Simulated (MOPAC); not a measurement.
# PM3 run of C3H8Cl3NSi (SMILES CC(C)N[Si](Cl)(Cl)Cl)

What is the vertical ionisation energy of C3H8Cl3NSi at PM3? 

Program for the calculation: MOPAC 23.2.5.

1 further run of the same task is left out (it didn't finish).

**1. The molecule**

C3H8Cl3NSi has 16 atoms, charge 0, and is taken as a singlet. As SMILES, `CC(C)N[Si](Cl)(Cl)Cl`. Geometry: optimised at PM3. This is one conformer, not always the lowest.

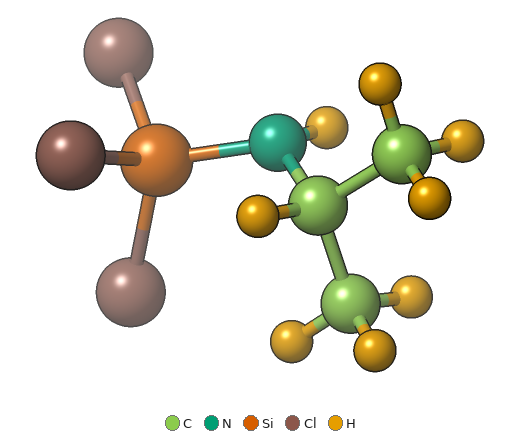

The structure, seen from a chosen angle (carbon green, nitrogen teal, silicon orange, chlorine brown, hydrogen amber).

**2. The harmonic vibrations at PM3**

Contents of run.mop:

```
PM3 FORCE THERMO SINGLET THREADS=1 AUX(PRECISION=6)
frequencies of C3H8Cl3NSi
CC(C)N[Si](Cl)(Cl)Cl
C      0.069433 +1    -1.965529 +1     0.284998 +1
C      0.346153 +1    -0.477474 +1     0.101860 +1
C      0.562122 +1     0.191691 +1     1.456729 +1
N     -0.757805 +1     0.147068 +1    -0.664594 +1
Si    -0.400553 +1     1.602486 +1    -1.572567 +1
Cl     0.059972 +1     3.240831 +1    -0.381589 +1
Cl     1.222060 +1     1.265906 +1    -2.791289 +1
Cl    -2.053995 +1     2.085309 +1    -2.690251 +1
H      0.908490 +1    -2.451252 +1     0.800740 +1
H     -0.832221 +1    -2.147048 +1     0.886639 +1
H     -0.067128 +1    -2.478673 +1    -0.675928 +1
H      1.265882 +1    -0.350493 +1    -0.526337 +1
H      0.742739 +1     1.272803 +1     1.353324 +1
H     -0.302542 +1     0.063440 +1     2.122700 +1
H      1.431878 +1    -0.240280 +1     1.968564 +1
H     -1.632937 +1     0.066256 +1    -0.189632 +1
```

The run is started by

```bash
$ mopac run.mop
```

run.out:

```text
MOPAC v23.2.5
PM3 CALCULATION RESULTS
[...]
           Empirical Formula: C3 H8 N Si Cl3  =    16 atoms
      MOLECULAR POINT GROUP   :   C1
[...]
 DIPOLE           X         Y         Z       TOTAL
 POINT-CHG.    -2.570     0.868     0.174     2.718
 HYBRID        -0.115     0.934    -0.192     0.960
 SUM           -2.685     1.802    -0.018     3.234
          GRADIENT NORM =   0.02413
[...]
          ZERO POINT ENERGY      70.788 KCAL/MOL
[...]
 FREQUENCY            26.49         C  2 -- C  3         +20.1% (999.0%)      0.0%
[...]
 FREQUENCY            66.64         C  1 -- C  2         +18.0% (761.0%)      0.0%
[...]
 FREQUENCY          3084.91         C  1 -- H 11         +57.6% ( 78.3%)     98.3%
[...]
 FREQUENCY          3171.06         C  3 -- H 15         +44.8% ( 64.5%)     98.4%
[...]
 FREQUENCY          3179.12         C  1 -- H 11         +37.4% ( 58.9%)     97.7%
[...]
 FREQUENCY          3393.34         N  4 -- H 16         +98.8% (100.0%)    100.0%
[...]
   TEMP. (K)   PARTITION FUNCTION   H.O.F.    ENTHALPY  HEAT CAPACITY ENTROPY
                                   KCAL/MOL   CAL/MOLE    CAL/K/MOL  CAL/K/MOL
 298.00  VIB.     0.2256D+05                  5808.3064    33.1529    39.4104
         ROT.     0.1244D+07                   888.2803     2.9808    30.8689
         INT.     0.2806D+11                  6696.5867    36.1337    70.2794
         TRA.     0.2583D+28                  1480.4672     4.9680    41.6687
         TOT.                     -156.988    8177.0538    41.1018   111.9481
 200.00  VIB.     0.7528D+03                  2909.3535    25.9115    27.7097
         ROT.     0.6840D+06                   596.1613     2.9808    29.6803
[...]
           FORCE CONSTANT IN CARTESIAN COORDINATES (Millidynes/A)
    ATOM   CHEMICAL       X               Y               Z
   NUMBER   SYMBOL  FORCE CONSTANT  FORCE CONSTANT  FORCE CONSTANT
      1       C        7.969402        8.409725        8.274162
      2       C        8.007568        7.979455        8.108451
      3       C        8.341697        7.923547        8.286922
      4       N        5.532464        4.744473        8.493312
      5      Si        4.611005        2.381257        2.061569
      6      Cl        0.757458        0.599319        0.141112
      7      Cl        0.181296        0.509258        0.942421
      8      Cl        0.193589        0.551130        0.876880
      9       H        1.233514        1.778580        3.761486
     10       H        1.343523        1.655526        3.773152
[...]
 * JOB ENDED NORMALLY *
[...]
```

Run time: 0.2 s. Hardware: 1 thread of Intel Xeon 6975P-C (Granite Rapids), shared host.

**3. The doublet cation: the energy at PM3**

Contents of mol.mop:

```
PM3 DOUBLET 1SCF DISP CHARGE=1 AUX(PRECISION=6) THREADS=1


C      0.069433 +1    -1.965529 +1     0.284998 +1
C      0.346153 +1    -0.477474 +1     0.101860 +1
C      0.562122 +1     0.191691 +1     1.456729 +1
N     -0.757805 +1     0.147068 +1    -0.664594 +1
Si    -0.400553 +1     1.602486 +1    -1.572567 +1
Cl     0.059972 +1     3.240831 +1    -0.381589 +1
Cl     1.222060 +1     1.265906 +1    -2.791289 +1
Cl    -2.053995 +1     2.085309 +1    -2.690251 +1
H      0.908490 +1    -2.451252 +1     0.800740 +1
H     -0.832221 +1    -2.147048 +1     0.886639 +1
H     -0.067128 +1    -2.478673 +1    -0.675928 +1
H      1.265882 +1    -0.350493 +1    -0.526337 +1
H      0.742739 +1     1.272803 +1     1.353324 +1
H     -0.302542 +1     0.063440 +1     2.122700 +1
H      1.431878 +1    -0.240280 +1     1.968564 +1
H     -1.632937 +1     0.066256 +1    -0.189632 +1
```

The run is started by

```bash
$ mopac mol.mop
```

mol.out, cut to the lines that bear on the results:

```text
MOPAC v23.2.5
PM3 CALCULATION RESULTS
[...]
           Empirical Formula: C3 H8 N Si Cl3  =    16 atoms
      MOLECULAR POINT GROUP   :   C1
[...]
     SCF FIELD WAS ACHIEVED
[...]
                              SUM =         48.43125 KCAL/MOL = FINAL HEAT OF FORMATION
          TOTAL ENERGY            =      -1660.84106 EV
          ELECTRONIC ENERGY       =      -6586.55959 EV
          CORE-CORE REPULSION     =       4925.71853 EV
          COSMO AREA              =        191.02 SQUARE ANGSTROMS
          COSMO VOLUME            =        200.84 CUBIC ANGSTROMS
          IONIZATION POTENTIAL    =         15.027638 EV
          ALPHA SOMO LUMO (EV)    =        -15.035 -6.515
          BETA  SOMO LUMO (EV)    =        -15.028 -8.151
          NO. OF ALPHA ELECTRONS  =         25
          NO. OF BETA  ELECTRONS  =         24
          MOLECULAR WEIGHT        =        192.5474         POINT GROUP:  C1
[...]
                             CARTESIAN COORDINATES
   1    C        0.069433000    -1.965529000     0.284998000
[...]
              NET ATOMIC CHARGES AND DIPOLE CONTRIBUTIONS
  ATOM NO.   TYPE          CHARGE      No. of ELECS.   s-Pop       p-Pop
    1          C          -0.132077        4.1321     1.14426     2.98781
    2          C          -0.133208        4.1332     1.21107     2.92213
    3          C          -0.130902        4.1309     1.14594     2.98496
    4          N           0.185627        4.8144     1.43288     3.38150
    5         Si           1.095871        2.9041     0.95994     1.94419
    6         Cl          -0.176770        7.1768     1.97449     5.20228
    7         Cl          -0.213729        7.2137     1.97301     5.24072
    8         Cl          -0.211044        7.2110     1.97296     5.23809
    9          H           0.097654        0.9023     0.90235
   10          H           0.068773        0.9312     0.93123
   11          H           0.070894        0.9291     0.92911
   12          H           0.117446        0.8826     0.88255
[...]
 DIPOLE           X         Y         Z       TOTAL
 POINT-CHG.    -0.921    -4.883     3.927     6.334
 HYBRID        -0.454    -0.813     0.640     1.130
 SUM           -1.375    -5.696     4.567     7.430
[...]
                    (S**2)  =    0.756124
[...]
 * JOB ENDED NORMALLY *
[...]
```

It took 0.04 s on 1 thread of Intel Xeon 6975P-C (Granite Rapids), shared host.

**4. Results**

At PM3:

| quantity | value |
| --- | --- |
| run 2, PM3: heat of formation | -157.0 kcal/mol |
| run 2, PM3: lowest harmonic wavenumber | 26 cm⁻¹ |
| run 2, PM3: highest harmonic wavenumber | 3393 cm⁻¹ |
| run 2, PM3: zero-point energy | 296.2 kJ/mol |
| doublet cation: total energy | -61.03478 Eh |
| doublet cation: HOMO energy (over α and β) | -15.03 eV |
| doublet cation: LUMO energy (over α and β) | -8.15 eV |
| doublet cation: heat of formation | 48.4 kcal/mol |
| doublet cation: ⟨S²⟩ | 0.756 |
| vertical ionisation energy (to the doublet cation) | 8.908 eV |

What this shows: The vertical ionisation energy comes to 8.91 eV (205 kcal/mol). All 42 modes (run 2, PM3) are real, though the softest (26 cm⁻¹) is within numerical noise.
